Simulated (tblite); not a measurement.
C5H11NO2Si: geometry relaxation (part 1 of 2)

System: C5H11NO2Si.
Method: GFN2-xTB geometry optimisation, gas phase (tblite 0.8.0).

It belongs to a series of runs on one base structure; here: H on Si replaced by CH3.

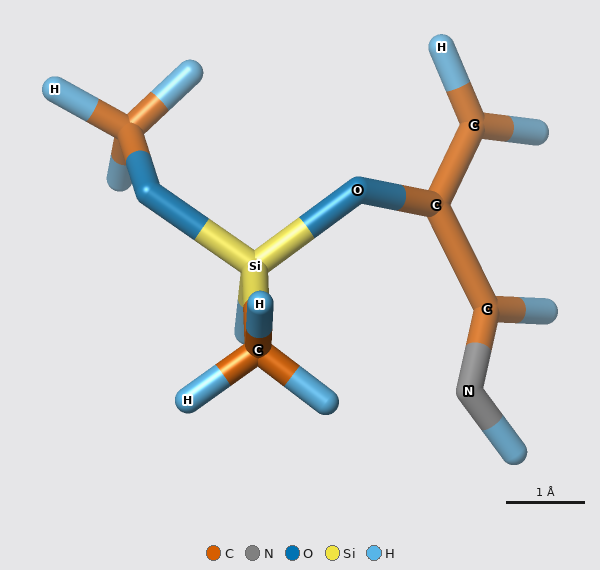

Figure 1. The input geometry (stick view, seen at a tilt).

## Results in brief

| quantity | value |
| --- | --- |
| outcome | converged |
| total energy | −792.6965 eV |
| hardware | 1 CPU thread, shared host |
| wall time | 1.1 s |
| peak memory | 0.18 GiB |

## Input file
```
{"job": {"kind": "relax", "xc": "GFN2-xTB", "basis": "xTB"}, "charge": 0, "multiplicity": 1}
C      2.111000    -1.335000    -1.154700
C      1.505200    -0.338000    -0.483000
C      2.283300     0.244100     0.670800
N      1.928000     1.309100     1.319400
O      0.291000     0.149100    -0.902500
Si    -0.972900     0.458400     0.136400
C     -1.272100     2.274400     0.386500
O     -2.334400    -0.293900    -0.444400
C     -2.318000    -1.714100    -0.574100
H      3.069900    -1.732700    -0.882300
H      1.607600    -1.765900    -2.021700
H      3.209600    -0.271600     0.936800
H      2.623700     1.504200     2.061200
H     -0.687900    -0.194400     1.443400
H     -1.519300     2.769700    -0.555500
H     -2.113100     2.435300     1.087600
H     -0.395900     2.777000     0.813200
H     -2.156300    -2.202300     0.392700
H     -3.302400    -2.027700    -0.940000
H     -1.562300    -2.034900    -1.292900
```

The first line tells a small driver script what to run in tblite; the rest is the geometry in Å.

Launched with:
```bash
OMP_NUM_THREADS=1 python <driver script> task.json out
```

## Output
```
step      E/eV     max force
  0    -792.16894    2.214
  1    -792.28424    1.939
  2    -792.34298    0.742
  3    -792.38406    0.510
  4    -792.41350    0.422
  5    -792.42792    0.362
  6    -792.44605    0.330
  7    -792.45928    0.422
  8    -792.47036    0.299
  9    -792.47838    0.248
 10    -792.48528    0.176
 11    -792.49188    0.233
 12    -792.49989    0.264
 13    -792.50962    0.300
 14    -792.51944    0.229
 15    -792.52730    0.166
 16    -792.53346    0.190
 17    -792.53905    0.181
 18    -792.54434    0.164
 19    -792.54942    0.182
 20    -792.55469    0.202
 21    -792.56064    0.222
 22    -792.56699    0.215
 23    -792.57276    0.218
 24    -792.57798    0.223
 25    -792.58320    0.195
 26    -792.58808    0.160
 27    -792.59263    0.181
 28    -792.59742    0.154
 29    -792.60257    0.145
 30    -792.60749    0.169
 31    -792.61172    0.150
 32    -792.61591    0.161
 33    -792.62021    0.159
 34    -792.62329    0.229
 35    -792.62699    0.149
 36    -792.63008    0.114
 37    -792.63298    0.127
 38    -792.63630    0.130
 39    -792.63898    0.116
 40    -792.64068    0.085
 41    -792.64199    0.079
 42    -792.64353    0.100
 43    -792.64523    0.095
 44    -792.64676    0.087
 45    -792.64811    0.091
 46    -792.64964    0.091
 47    -792.65174    0.107
 48    -792.65446    0.110
 49    -792.65724    0.122
 50    -792.66009    0.169
 51    -792.66283    0.133
 52    -792.66692    0.125
 53    -792.66935    0.106
 54    -792.67138    0.082
 55    -792.67266    0.073
 56    -792.67408    0.080
 57    -792.67534    0.078
 58    -792.67633    0.066
 59    -792.67702    0.072
 60    -792.67770    0.077
 61    -792.67852    0.065
 62    -792.67916    0.051
 63    -792.67964    0.044
 64    -792.67996    0.038
 65    -792.68025    0.042
 66    -792.68057    0.041
 67    -792.68098    0.049
 68    -792.68146    0.060
 69    -792.68194    0.049
 70    -792.68246    0.051
 71    -792.68310    0.050
 72    -792.68394    0.061
 73    -792.68477    0.067
 74    -792.68535    0.047
 75    -792.68570    0.037
 76    -792.68601    0.045
 77    -792.68634    0.047
 78    -792.68665    0.039
 79    -792.68690    0.032
 80    -792.68713    0.032
 81    -792.68742    0.047
 82    -792.68784    0.060
 83    -792.68837    0.054
 84    -792.68894    0.049
 85    -792.68951    0.050
 86    -792.68996    0.050
 87    -792.69029    0.050
 88    -792.69057    0.034
 89    -792.69088    0.037
 90    -792.69111    0.029
 91    -792.69130    0.028
 92    -792.69144    0.026
 93    -792.69163    0.032
 94    -792.69189    0.034
 95    -792.69220    0.040
 96    -792.69243    0.030
 97    -792.69259    0.023
 98    -792.69274    0.028
 99    -792.69293    0.035
100    -792.69317    0.037
101    -792.69342    0.033
102    -792.69366    0.036
103    -792.69390    0.034
104    -792.69413    0.033
105    -792.69432    0.028
106    -792.69449    0.026
107    -792.69460    0.022
108    -792.69468    0.016
109    -792.69473    0.018
110    -792.69477    0.018
111    -792.69482    0.018
112    -792.69489    0.021
113    -792.69497    0.019
114    -792.69504    0.020
115    -792.69512    0.019
116    -792.69522    0.020
117    -792.69534    0.024
118    -792.69544    0.026
119    -792.69551    0.017
120    -792.69556    0.014
121    -792.69561    0.013
122    -792.69564    0.011
123    -792.69566    0.011
124    -792.69568    0.011
125    -792.69569    0.010
126    -792.69572    0.012
127    -792.69576    0.017
128    -792.69581    0.019
129    -792.69587    0.015
130    -792.69592    0.013
131    -792.69595    0.014
132    -792.69598    0.014
133    -792.69600    0.012
134    -792.69603    0.011
135    -792.69605    0.011
136    -792.69608    0.012
137    -792.69610    0.014
138    -792.69615    0.021
139    -792.69622    0.025
140    -792.69631    0.022
141    -792.69638    0.017
142    -792.69643    0.014
143    -792.69646    0.014
144    -792.69648    0.014
145    -792.69651    0.012
146    -792.69652    0.008
```

## Trajectory as extended XYZ (Å, eV, eV/Å), 11 of the 147 frames kept, from step=0 to step=146
```
20
Properties=species:S:1:pos:R:3:forces:R:3 step=0 energy=-792.16894
C     2.1110   -1.3350   -1.1547   -0.8330   0.2250  -0.3000
C     1.5052   -0.3380   -0.4830    0.7460   0.3190   0.2390
C     2.2833    0.2441    0.6708   -1.4540   1.5500   0.2610
N     1.9280    1.3091    1.3194    0.9520  -1.8650  -0.7180
O     0.2910    0.1491   -0.9025    0.7550  -0.4140   1.1000
Si   -0.9729    0.4584    0.1364   -0.1040  -0.8230   0.2500
C    -1.2721    2.2744    0.3865   -0.4870   0.8950   0.2360
O    -2.3344   -0.2939   -0.4444    0.9220  -0.3840   0.1350
C    -2.3180   -1.7141   -0.5741   -0.5600   0.3510  -0.1100
H     3.0699   -1.7327   -0.8823   -0.0450   0.0780   0.0120
H     1.6076   -1.7659   -2.0217    0.2960   0.1020   0.3580
H     3.2096   -0.2716    0.9368   -0.1490  -0.2730  -0.3520
H     2.6237    1.5042    2.0612   -0.5920   0.2040  -0.3630
H    -0.6879   -0.1944    1.4434    0.0250   0.0800  -0.2820
H    -1.5193    2.7697   -0.5555    0.0140  -0.0140   0.2400
H    -2.1131    2.4353    1.0876    0.4780  -0.0820  -0.4930
H    -0.3959    2.7770    0.8132   -0.2720  -0.3150  -0.2120
H    -2.1563   -2.2023    0.3927    0.1500   0.1510  -0.1140
H    -3.3024   -2.0277   -0.9400    0.1090   0.1650  -0.0060
H    -1.5623   -2.0349   -1.2929    0.0480   0.0510   0.1220
20
Properties=species:S:1:pos:R:3:forces:R:3 step=15 energy=-792.52730
C     2.1016   -1.3485   -1.1931    0.1310   0.0500  -0.0270
C     1.5712   -0.3700   -0.4540    0.0580  -0.1130   0.0830
C     2.3224    0.2108    0.6655    0.0210   0.0880  -0.1390
N     1.8568    1.2143    1.2633   -0.0570   0.0090   0.0730
O     0.3413    0.0876   -0.7045    0.0460  -0.0490   0.0020
Si   -0.9080    0.4328    0.2975   -0.1030  -0.0420   0.0240
C    -1.3008    2.2680    0.3847    0.0210   0.1540  -0.0360
O    -2.1783   -0.2946   -0.4132   -0.1160  -0.0040  -0.0360
C    -2.3165   -1.6773   -0.6029   -0.0430   0.0250   0.0270
H     3.0977   -1.6890   -0.9933    0.1050  -0.1020  -0.0360
H     1.5793   -1.7889   -2.0230   -0.0280   0.0380   0.0340
H     3.2845   -0.2796    0.8832   -0.1120   0.0550  -0.0530
H     2.4186    1.5973    2.0185    0.0140  -0.0430   0.0200
H    -0.6850   -0.1888    1.6005    0.0550  -0.0180   0.1200
H    -1.5323    2.6876   -0.5867   -0.0080  -0.0300  -0.1030
H    -2.1388    2.4885    1.0364    0.0150  -0.1310   0.0090
H    -0.4347    2.7909    0.7692    0.0430   0.0520   0.0320
H    -2.1782   -2.1989    0.3469   -0.0440  -0.0750  -0.0200
H    -3.3220   -1.8658   -0.9806    0.0090   0.0080   0.0010
H    -1.5840   -2.0658   -1.3174   -0.0060   0.1290   0.0270
20
Properties=species:S:1:pos:R:3:forces:R:3 step=29 energy=-792.60257
C     2.1875   -1.3552   -1.2281    0.0350   0.0320   0.0260
C     1.6127   -0.4643   -0.4126   -0.0580   0.1110  -0.0420
C     2.3420    0.2391    0.6446   -0.0530  -0.0600   0.1050
N     1.7545    1.1322    1.3088   -0.0700  -0.0040  -0.0200
O     0.3169   -0.1878   -0.5787   -0.0670   0.0580   0.0390
Si   -0.8542    0.3896    0.4167   -0.0730   0.0640   0.0920
C    -1.2633    2.2330    0.3337    0.0290  -0.0100   0.0090
O    -2.2032   -0.2659   -0.2205   -0.0040   0.0150  -0.0390
C    -2.3686   -1.6025   -0.6001   -0.0140   0.0340   0.0060
H     3.2177   -1.6397   -1.1457    0.0570   0.0450  -0.0050
H     1.5929   -1.8024   -2.0052    0.0920  -0.0910   0.0060
H     3.3757   -0.0954    0.7925    0.0290   0.0360  -0.0570
H     2.2789    1.5975    2.0466    0.0340  -0.0950  -0.1040
H    -0.6491   -0.1327    1.7720    0.0170   0.0190  -0.0310
H    -1.5097    2.5585   -0.6749    0.0520  -0.0670   0.0750
H    -2.1373    2.4105    0.9555    0.1130   0.0680  -0.0540
H    -0.4467    2.8463    0.7001   -0.0700  -0.0600  -0.0070
H    -2.2886   -2.2553    0.2723   -0.0440  -0.0530  -0.0440
H    -3.3553   -1.7039   -1.0517   -0.0260  -0.0190   0.0260
H    -1.6080   -1.8909   -1.3284    0.0200  -0.0220   0.0190
20
Properties=species:S:1:pos:R:3:forces:R:3 step=44 energy=-792.64676
C     2.2321   -1.3218   -1.2319   -0.0020   0.0350   0.0040
C     1.5748   -0.4792   -0.4228   -0.0140  -0.0480   0.0260
C     2.3012    0.2678    0.6026   -0.0010   0.0260  -0.0240
N     1.6829    1.0726    1.3465    0.0290  -0.0540  -0.0110
O     0.2541   -0.3233   -0.5037    0.0150   0.0240   0.0020
Si   -0.8673    0.3503    0.5039    0.0280  -0.0320  -0.0010
C    -1.1996    2.2025    0.3224    0.0140  -0.0370  -0.0120
O    -2.2405   -0.2833   -0.1057    0.0090  -0.0050  -0.0130
C    -2.4232   -1.5804   -0.5965   -0.0320  -0.0140  -0.0290
H     3.2968   -1.4455   -1.1476   -0.0350   0.0060  -0.0310
H     1.7253   -1.8945   -1.9888   -0.0090   0.0460   0.0440
H     3.3750    0.0465    0.6386   -0.0110   0.0640   0.0460
H     2.2348    1.5489    2.0543   -0.0160   0.0260  -0.0180
H    -0.6500   -0.1264    1.8702   -0.0200  -0.0110  -0.0220
H    -1.4053    2.4550   -0.7127    0.0340   0.0370  -0.0370
H    -2.0786    2.4690    0.8972   -0.0080  -0.0140   0.0240
H    -0.3785    2.8152    0.6698    0.0610  -0.0440   0.0020
H    -2.4039   -2.3111    0.2160   -0.0100   0.0100  -0.0060
H    -3.3901   -1.6168   -1.0963   -0.0860  -0.0020   0.0160
H    -1.6451   -1.8346   -1.3186    0.0520  -0.0110   0.0410
20
Properties=species:S:1:pos:R:3:forces:R:3 step=58 energy=-792.67633
C     2.2655   -1.2528   -1.2405    0.0140  -0.0220  -0.0130
C     1.5730   -0.4811   -0.3933    0.0280   0.0240  -0.0030
C     2.2672    0.3572    0.5814    0.0180  -0.0200  -0.0030
N     1.6004    1.0337    1.4043   -0.0300   0.0390   0.0390
O     0.2427   -0.4629   -0.4099   -0.0170  -0.0640  -0.0010
Si   -0.8802    0.2654    0.5524   -0.0220  -0.0340  -0.0200
C    -1.0553    2.1298    0.2979   -0.0120   0.0080   0.0040
O    -2.2693   -0.3236   -0.0621   -0.0300   0.0170  -0.0510
C    -2.5219   -1.5927   -0.5944   -0.0050   0.0160  -0.0190
H     3.3385   -1.2700   -1.2362    0.0270   0.0220   0.0250
H     1.7681   -1.8870   -1.9501   -0.0410  -0.0010  -0.0320
H     3.3596    0.3229    0.5231    0.0470  -0.0010  -0.0180
H     2.1277    1.5983    2.0638   -0.0110  -0.0070   0.0080
H    -0.7396   -0.1901    1.9321    0.0320  -0.0120   0.0180
H    -1.1859    2.3839   -0.7502    0.0110  -0.0230  -0.0010
H    -1.9232    2.4969    0.8321   -0.0070   0.0160   0.0130
H    -0.1839    2.6544    0.6684   -0.0130   0.0320   0.0050
H    -2.5914   -2.3432    0.1988    0.0060   0.0490  -0.0180
H    -3.4696   -1.5479   -1.1343    0.0030  -0.0020   0.0310
H    -1.7277   -1.8807   -1.2863    0.0010  -0.0370   0.0360
```

Hardware: one thread of Arm Neoverse V2. The machine was shared with other jobs.
